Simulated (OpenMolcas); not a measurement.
# A workflow on CHF3 (trifluoromethane)

Aim: a single-point energy (HF/ANO-R0), then the energy (CASSCF(2,2)/ANO-R1), then the energy along one coordinate (CASPT2(2,2)/ANO-R1), then the energy along one coordinate (SC-NEVPT2(2,2)/ANO-R1), then an energy scan (MC-PDFT[tPBE](2,2)/ANO-R1) of CHF3 (trifluoromethane). 

The results are computed with OpenMolcas 26.06.

## Step 1: The molecule

CHF3 has 5 atoms, charge 0, and is taken as a singlet. As SMILES, `FC(F)F`. The coordinates come from a PBE0-D4/def2-TZVP relaxation.

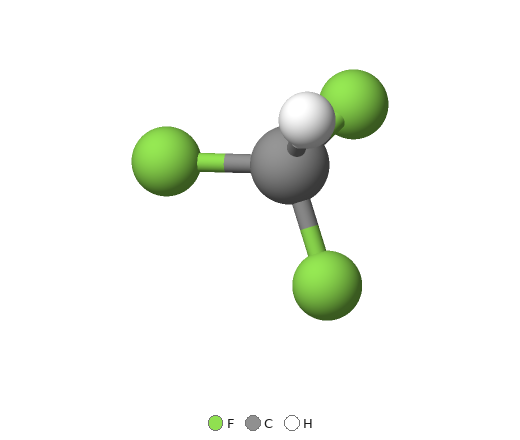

The structure, seen from a chosen angle (fluorine green, carbon grey, hydrogen white).

## Step 2: A single-point energy at HF/ANO-R0 (sfX2C) (run 1)

input.xyz reads:

```xyz
5

F     -0.668650    -0.329700     1.079190
C      0.019500     0.056360     0.006820
F      1.047350    -0.773770    -0.157470
F     -0.772570    -0.035090    -1.059420
H      0.374370     1.082210     0.130870
```

step1.input reads:

```
* CHF3 Hartree-Fock

&GATEWAY
  Coord = input.xyz
  Basis = ANO-R0
  Group = NoSym

&SEWARD

&SCF
  PrOrbitals = 0

&LOCALISATION
  Occupied
  Freeze
  Pipek-Mezey

&LOCALISATION
  FileOrb = $Project.LocOrb
  Virtual
  Pipek-Mezey
```

Command:

```sh
$ export MOLCAS_MEM=1860
$ pymolcas step1.input > step1.log
```

The log of the run:

```text
--- Start Module: gateway ---
[...]
--- Stop Module: gateway /rc=_RC_ALL_IS_WELL_ ---
[...]
      Basis functions           21
[...]
       Convergence after  10 Iterations
[...]
::    Total SCF energy                               -336.6041981648
[...]
      Total spin, S                                     0.0000000000
[...]
      Total electronic charge=   34.000000
      Total            charge=   -0.000000
[...]
      Dipole Moment (debye):
      Origin of the operator (angstrom)=   -0.0982   -0.2838   -0.0343
                   X=  3.1101E-01               Y=  8.9904E-01               Z=  1.0874E-01           Total=  9.5751E-01
      Quadrupole Moment (debye*angstrom):
[...]
--- Start Module: localisation ---
[...]
--- Stop Module: localisation /rc=_RC_ALL_IS_WELL_ ---
--- Start Module: localisation ---
[...]
--- Stop Module: localisation /rc=_RC_ALL_IS_WELL_ ---
[...]
```

It took 1.6 s on 1 thread of Intel Xeon 6975P-C (Granite Rapids), shared host; peak memory 0.38 GiB.

## Step 3: The energy at CASSCF(2,2)/ANO-R1 (sfX2C) (run 2)

input.xyz is that of step 2.

step2.input reads:

```
&gateway
 coord=input.xyz
 basis=ANO-R0
 group=NoSym

&seward

&rasscf
 fileorb=$CurrDir/step1.LocOrb
 alter=2
 1 13 17
 1 18 20
 spin=1
 nactel=2 0 0
 inactive=16
 ras2=2
 orblisting=Nothing
>>> COPY $Project.RunFile RUNFIL1
>>> COPY $Project.RasOrb INPORB

&gateway
 coord=input.xyz
 basis=ANO-R1
 group=NoSym

&seward
>>> COPY $Project.RunFile RUNFIL2

&expbas

&rasscf
 fileorb=$Project.ExpOrb
 spin=1
 nactel=2 0 0
 inactive=16
 ras2=2
 orblisting=Nothing
```

Command:

```sh
$ export MOLCAS_MEM=1860
$ pymolcas step2.input > step2.log
```

The log of the run:

```text
--- Start Module: gateway ---
[...]
      Basis functions           21
[...]
      Number of active orbitals                  2
[...]
      Spin quantum number                      0.0
[...]
      Active orbitals                            2
[...]
      Number of CSFs                             3
[...]
      Number of root(s) required                 1
[...]
      Convergence after 10 iterations
[...]
      printout of CI-coefficients larger than  0.05 for root  1
      energy=    -336.626261
      conf/sym  11     Coeff  Weight
             1  20   0.99355 0.98714
             3  02  -0.11338 0.01286
      Natural orbitals and occupation numbers for root  1
      sym 1:   1.974289   0.025711
      ************************************************************************************************************************
      *                                                    Final results                                                     *
[...]
::    RASSCF root number  1 Total energy:   -336.62626101
[...]
      Basis functions           61
[...]
      Convergence after 15 iterations
[...]
      Natural orbitals and occupation numbers for root  1
      sym 1:   1.979985   0.020015
      ************************************************************************************************************************
      *                                                    Final results                                                     *
[...]
::    RASSCF root number  1 Total energy:   -337.19969756
[...]
      Total electronic charge=   34.000000
      Total            charge=   -0.000000
[...]
      Dipole Moment (debye):
      Origin of the operator (angstrom)=   -0.0982   -0.2838   -0.0343
                   X=  5.3257E-01               Y=  1.7031E+00               Z=  3.2030E-01           Total=  1.8130E+00
      Quadrupole Moment (debye*angstrom):
[...]
```

Wall time 5.7 s (1 thread of Intel Xeon 6975P-C (Granite Rapids), shared host); peak memory 0.41 GiB.

## Step 4: An energy scan at CASPT2(2,2)/ANO-R1 (sfX2C, ipea shift 0.25 Eh, pt2 variant SS) (run 3)

step3.input reads:

```
>>> COPY $CurrDir/step2.RasOrb $Project.RasOrb
>>> ForEach K in (1, 2, 3, 4, 5, 6, 7, 8, 9)

&GATEWAY
 Coord=$CurrDir/point$K.xyz
 Basis=ANO-R1
 Group=NoSym

&SEWARD

&RASSCF
 FileOrb=$Project.RasOrb
 Spin=1
 Nactel=2 0 0
 Inactive=16
 Ras2=2
 OrbListing=Nothing

&CASPT2
 Imaginary=0.2
 Frozen=4
>>> EndDo
```

Command:

```sh
$ export MOLCAS_MEM=1860
$ pymolcas step3.input > step3.log
```

The log of the run:

```text
[...]
      Basis functions           61
[...]
      Number of active orbitals                  2
[...]
      Spin quantum number                      0.0
[...]
      Active orbitals                            2
[...]
      Number of CSFs                             3
[...]
      Number of root(s) required                 1
[...]
      Convergence after 12 iterations
[...]
      printout of CI-coefficients larger than  0.05 for root  1
      energy=    -337.180630
      conf/sym  11     Coeff  Weight
             1  20   0.99710 0.99421
             3  02  -0.07610 0.00579
      Natural orbitals and occupation numbers for root  1
      sym 1:   1.988417   0.011583
      ************************************************************************************************************************
      *                                                    Final results                                                     *
[...]
::    RASSCF root number  1 Total energy:   -337.18062965
[...]
::    CASPT2 Root  1     Total energy:   -337.86489287
[...]
      Convergence after 12 iterations
[...]
      Natural orbitals and occupation numbers for root  1
      sym 1:   1.980015   0.019985
      ************************************************************************************************************************
      *                                                    Final results                                                     *
[...]
      Convergence after 11 iterations
[...]
      Convergence after 16 iterations
[...]
      Convergence after 16 iterations
[...]
::    RASSCF root number  1 Total energy:   -337.03031207
[...]
::    CASPT2 Root  1     Total energy:   -337.67107381
[...]
      Convergence after 25 iterations
[...]
::    RASSCF root number  1 Total energy:   -337.02914439
[...]
      Reference weight:           0.87440
[...]
::    CASPT2 Root  1     Total energy:   -337.66811231
[...]
```

It took 38 s on 1 thread of Intel Xeon 6975P-C (Granite Rapids), shared host; peak memory 0.41 GiB.

The scan, from its lowest point:

| C2–F1 (Å) | energy (kJ/mol) |
| --- | --- |
| 1.198 | 46.3 |
| 1.331 | 0.0 |
| 1.465 | 36.4 |
| 1.664 | 145.2 |
| 1.930 | 298.4 |
| 2.263 | 440.0 |
| 2.663 | 523.8 |
| 3.195 | 555.2 |
| 3.994 | 562.9 |

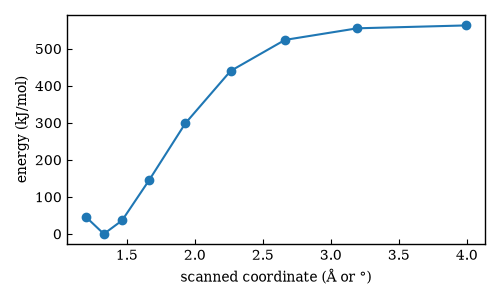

Energy along the scan.

## Step 5: The energy along one coordinate at SC-NEVPT2(2,2)/ANO-R1 (sfX2C, pt2 variant SC-NEVPT2) (run 4)

step4.inp reads:

```
* CHF3 NEVPT2
>>> COPY $CurrDir/step2.RasOrb $Project.RasOrb
>>> ForEach K in (1, 2, 3, 4, 5, 6, 7, 8, 9)

&gateway
 coord=$CurrDir/point$K.xyz
 basis=ANO-R1
 group=NoSym

&seward

&rasscf
 fileorb=$Project.RasOrb
 spin=1
 nactel=2 0 0
 inactive=16
 ras2=2
 orblisting=Nothing

&caspt2
 sc-nevpt2
 frozen=4
>>> EndDo
```

Command:

```sh
$ export MOLCAS_MEM=1860
$ pymolcas step4.inp > step4.log
```

The log of the run:

```text
--- Start Module: gateway ---
[...]
      Basis functions           61
[...]
      Number of active orbitals                  2
[...]
      Spin quantum number                      0.0
[...]
      Active orbitals                            2
[...]
      Number of CSFs                             3
[...]
      Number of root(s) required                 1
[...]
      Convergence after 12 iterations
[...]
      printout of CI-coefficients larger than  0.05 for root  1
      energy=    -337.180630
      conf/sym  11     Coeff  Weight
             1  20   0.99710 0.99421
             3  02  -0.07610 0.00579
      Natural orbitals and occupation numbers for root  1
      sym 1:   1.988417   0.011583
      ************************************************************************************************************************
      *                                                    Final results                                                     *
[...]
::    RASSCF root number  1 Total energy:   -337.18062965
[...]
::    SC-NEVPT2 Root  1     Total energy:   -337.86160569
[...]
      Convergence after 12 iterations
[...]
      Natural orbitals and occupation numbers for root  1
      sym 1:   1.980015   0.019985
      ************************************************************************************************************************
      *                                                    Final results                                                     *
[...]
      Convergence after 11 iterations
[...]
      Convergence after 16 iterations
[...]
      Convergence after 16 iterations
[...]
::    RASSCF root number  1 Total energy:   -337.03031207
[...]
::    SC-NEVPT2 Root  1     Total energy:   -337.66464632
[...]
      Convergence after 25 iterations
[...]
::    RASSCF root number  1 Total energy:   -337.02914439
[...]
::    SC-NEVPT2 Root  1     Total energy:   -337.66195176
[...]
```

Run time: 37 s. Hardware: 1 thread of Intel Xeon 6975P-C (Granite Rapids), shared host; peak memory 0.41 GiB.

The scan, from its lowest point:

| C2–F1 (Å) | energy (kJ/mol) |
| --- | --- |
| 1.198 | 51.1 |
| 1.331 | 0.0 |
| 1.465 | 33.4 |
| 1.664 | 142.3 |
| 1.930 | 301.9 |
| 2.263 | 452.3 |
| 2.663 | 538.2 |
| 3.195 | 568.2 |
| 3.994 | 575.3 |

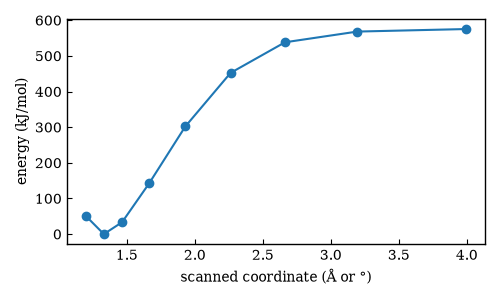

Energy along the scan.

## Step 6: An energy scan at MC-PDFT[tPBE](2,2)/ANO-R1 (sfX2C) (run 5)

step5.inp reads:

```
* CHF3 MC-PDFT
>>> EXPORT MOLCAS_PRINT=2
>>> COPY $CurrDir/step2.RasOrb $Project.RasOrb
>>> ForEach K in (1, 2, 3, 4, 5, 6, 7, 8, 9)
&gateway
coord=$CurrDir/point$K.xyz
basis=ANO-R1
group=NoSym
&seward
&rasscf
fileorb=$Project.RasOrb
spin=1
nactel=2 0 0
inactive=16
ras2=2
orblisting=Nothing
&mcpdft
ksdft=T:PBE
>>> EndDo
```

Command:

```sh
$ export MOLCAS_MEM=1860
$ pymolcas step5.inp > step5.log
```

The log of the run:

```text
--- Start Module: gateway ---
[...]
      Basis functions           61
[...]
      Number of active orbitals                  2
[...]
      Spin quantum number                      0.0
[...]
      Active orbitals                            2
[...]
      Number of CSFs                             3
[...]
      Number of root(s) required                 1
[...]
      Convergence after 12 iterations
[...]
      printout of CI-coefficients larger than  0.05 for root  1
      energy=    -337.180630
      conf/sym  11     Coeff  Weight
             1  20   0.99710 0.99421
             3  02  -0.07610 0.00579
      Natural orbitals and occupation numbers for root  1
      sym 1:   1.988417   0.011583
      ************************************************************************************************************************
      *                                                    Final results                                                     *
[...]
::    RASSCF root number  1 Total energy:   -337.18062965
[...]
::    MCPDFT root number  1 Total energy:   -338.25092470
[...]
      Convergence after 12 iterations
[...]
      Natural orbitals and occupation numbers for root  1
      sym 1:   1.980015   0.019985
      ************************************************************************************************************************
      *                                                    Final results                                                     *
[...]
      Convergence after 11 iterations
[...]
      Convergence after 16 iterations
[...]
      Convergence after 16 iterations
[...]
::    RASSCF root number  1 Total energy:   -337.03031207
[...]
::    MCPDFT root number  1 Total energy:   -338.05120668
[...]
      Convergence after 25 iterations
[...]
::    RASSCF root number  1 Total energy:   -337.02914439
[...]
::    MCPDFT root number  1 Total energy:   -338.04773897
[...]
```

It took 38 s on 1 thread of Intel Xeon 6975P-C (Granite Rapids), shared host; peak memory 0.41 GiB.

The scan, from its lowest point:

| C2–F1 (Å) | energy (kJ/mol) |
| --- | --- |
| 1.198 | 52.0 |
| 1.331 | 0.0 |
| 1.465 | 26.7 |
| 1.664 | 120.0 |
| 1.930 | 263.6 |
| 2.263 | 422.1 |
| 2.663 | 533.3 |
| 3.195 | 576.4 |
| 3.994 | 585.5 |

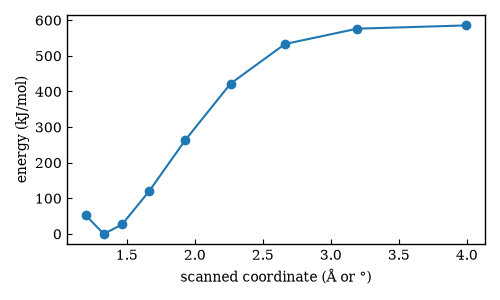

Energy along the scan.

## Step 7: Outcome

```
                                                   quantity          value
                             run 1, HF/ANO-R0: total energy  -336.60420 Eh
                            run 1, HF/ANO-R0: dipole moment         0.96 D
                              run 1, HF/ANO-R0: HOMO energy      -13.07 eV
                              run 1, HF/ANO-R0: LUMO energy        6.39 eV
                            run 1, HF/ANO-R0: HOMO–LUMO gap       19.46 eV
                    run 2, CASSCF(2,2)/ANO-R1: total energy  -337.19970 Eh
  run 2, CASSCF(2,2)/ANO-R1: dipole moment (CASSCF density)         1.81 D
       run 3, CASPT2(2,2)/ANO-R1: lowest energy of the scan  -337.88252 Eh
    run 4, SC-NEVPT2(2,2)/ANO-R1: lowest energy of the scan  -337.88107 Eh
run 5, MC-PDFT[tPBE](2,2)/ANO-R1: lowest energy of the scan  -338.27073 Eh
```

In words: Mulliken charges (run 2, CASSCF(2,2)/ANO-R1) run from -0.24 on F3 to +0.66 on C2; they depend strongly on the basis.
